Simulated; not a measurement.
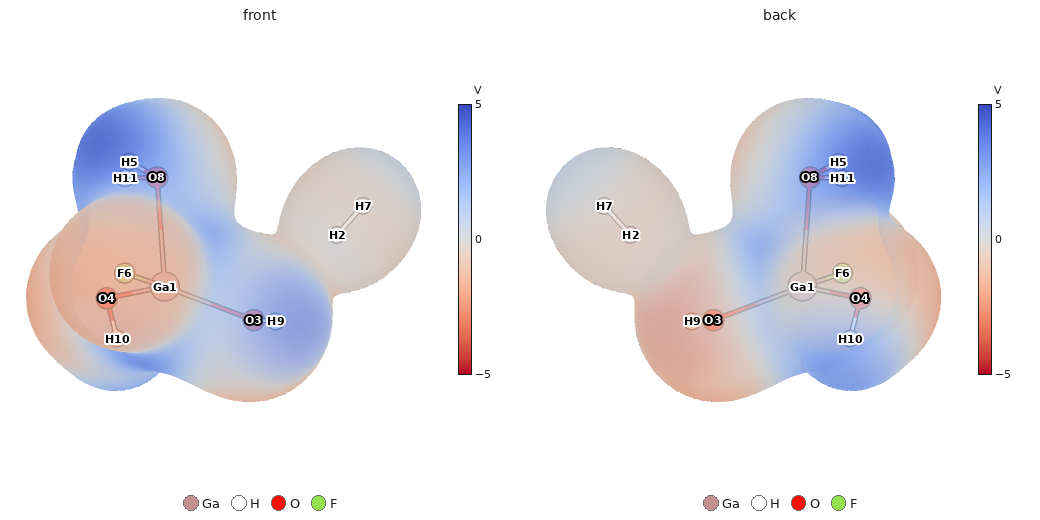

*FGaH$_{4}$O$_{3}$···H$_{2}$. The electrostatic potential painted on the density surface at 0.004 e/bohr³, seen from the front and from behind; the colour scale runs from red (negative) to blue (positive).*

Level of theory: RKS PBE0-D4/def2-SVP.

Input file:

```
crystal:
  periodic: [false, false, false]
  atoms:
    - { symbol: Ga, position_ang: [-0.149611, -0.770764, -0.007091] }
    - { symbol: H, position_ang: [-0.189437, 1.68363, -1.420379] }
    - { symbol: O, position_ang: [-0.61892, -0.768065, -1.724551] }
    - { symbol: O, position_ang: [-1.330971, -0.38364, 1.285156] }
    - { symbol: H, position_ang: [1.720302, 0.155719, 1.179412] }
    - { symbol: F, position_ang: [1.209064, -1.835954, 0.451322] }
    - { symbol: H, position_ang: [0.147681, 1.986574, -0.880495] }
    - { symbol: O, position_ang: [1.04169, 0.741227, 0.803851] }
    - { symbol: H, position_ang: [-0.026877, -1.297009, -2.271506] }
    - { symbol: H, position_ang: [-2.255207, -0.491003, 1.043278] }
    - { symbol: H, position_ang: [0.452385, 0.979284, 1.540903] }
basis:
  gaussian: { orbitals: def2-SVP }
hamiltonian:
  xc: pbe0
  dispersion: d4
relax:
  f_tol: 0.03
  max_steps: 50
output:
  orbitals: {}
```

Run with:

```sh
dft run input.yaml --threads 2 --pin off --max-ram 3072MiB --backend cpu --events-out ev --progress --plain --runs-dir out
```

The fields are those of the relaxed geometry.

**Where is the surface potential most negative and most positive?**

The most negative region (about −1.9 V) lies over O3, the most positive (about +4.1 V) over H5 and H11. O3 is a likely acceptor of a hydrogen bond.

The PBE0-D4/def2-SVP relaxation behind this (11 atoms in its input) took 65 s of wall time on 2 threads of Arm Neoverse V1, with a peak memory of 0.27 GiB. The host was shared with other jobs. The program was a development build.
